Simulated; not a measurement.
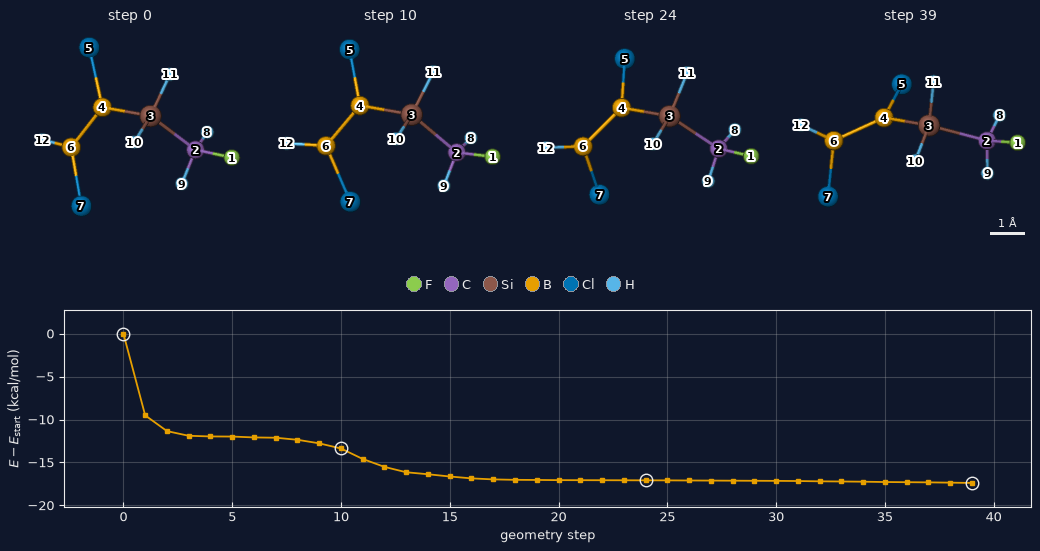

Frames of a relaxation of CH₅B₂Cl₂FSi, marked on the history of the run. Style: ball-and-stick. Shown at a tilt.

The run prepares the start of a later molecular dynamics calculation, from a guessed geometry.

Level of theory: RKS r2SCAN-D4/6-31G. (no spin polarisation; force threshold 0.02 eV/Å; at most 40 steps)

**Describe the path.**

The relaxation stopped without meeting its thresholds, so the last structure isn't shown to be converged. It used up its limit of 40 steps. The energy falls by 17.4 kcal/mol in 39 geometry steps. The largest force component goes from 2.4 to 0.042 eV/Å. The forces were under the threshold at step 22 (counted from 0), but the run went on from there. The largest move after the best rigid fit is that of Cl5, 1.94 Å. By element the largest moves are Cl 1.94 Å, H 1.74 Å, B 0.65 Å, F 0.56 Å, C 0.45 Å, Si 0.29 Å. Near-neighbour distances that change, for instance: Si3–B4 1.875 → 2.038 Å, B4–Cl5 1.912 → 1.821 Å, Si3–H11 1.446 → 1.508 Å, C2–Si3 1.883 → 1.940 Å. Among the angles between lasting bonds that change: B4–Si3–H10 108.0° → 112.7°, B4–B6–H12 122.3° → 126.9°, B4–Si3–H11 112.4° → 108.4°. Among other motions, groups turn about B4–B6 by about 90°, Si3–B4 by about 70°. From step 0 to 10: Cl7 moves most (0.80 Å), energy −13.4 kcal/mol. From step 10 to 24: H12 moves most (0.90 Å), energy −3.71 kcal/mol. From step 24 to 39: Cl atoms move most (0.95 Å), energy −0.30 kcal/mol.

```tsv
step	E − E(0), kcal/mol	largest force component, eV/Å
0	0.00	2.4239
1	-9.52	1.3523
2	-11.35	0.6217
3	-11.90	0.1412
4	-11.97	0.0275
5	-11.99	0.0211
6	-12.09	0.1269
7	-12.12	0.3225
8	-12.36	0.3074
9	-12.78	0.4830
10	-13.38	0.4885
12	-15.52	0.4547
13	-16.14	0.5845
15	-16.64	0.2373
16	-16.86	0.2764
18	-17.03	0.0398
19	-17.04	0.0309
21	-17.07	0.0250
22	-17.07	0.0192
24	-17.09	0.0362
25	-17.09	0.0602
27	-17.11	0.0303
28	-17.13	0.0299
30	-17.15	0.0784
31	-17.17	0.0427
33	-17.22	0.0718
34	-17.24	0.0418
36	-17.30	0.0823
37	-17.32	0.1032
39	-17.39	0.0420
```

Limits of the set-up: the basis has no polarisation functions, which atoms past neon need.

Time and hardware: the r2SCAN-D4/6-31G relaxation behind this (12 atoms in its input) lasted 6.4 min of wall time on 2 threads of Arm Neoverse N1, with a peak memory of 0.21 GiB. The command was `dft run input.yaml --threads 2 --pin off --max-ram 3072MiB --backend cpu --events-out ev --progress --plain --runs-dir out`. The host was shared, and the program was a development build.
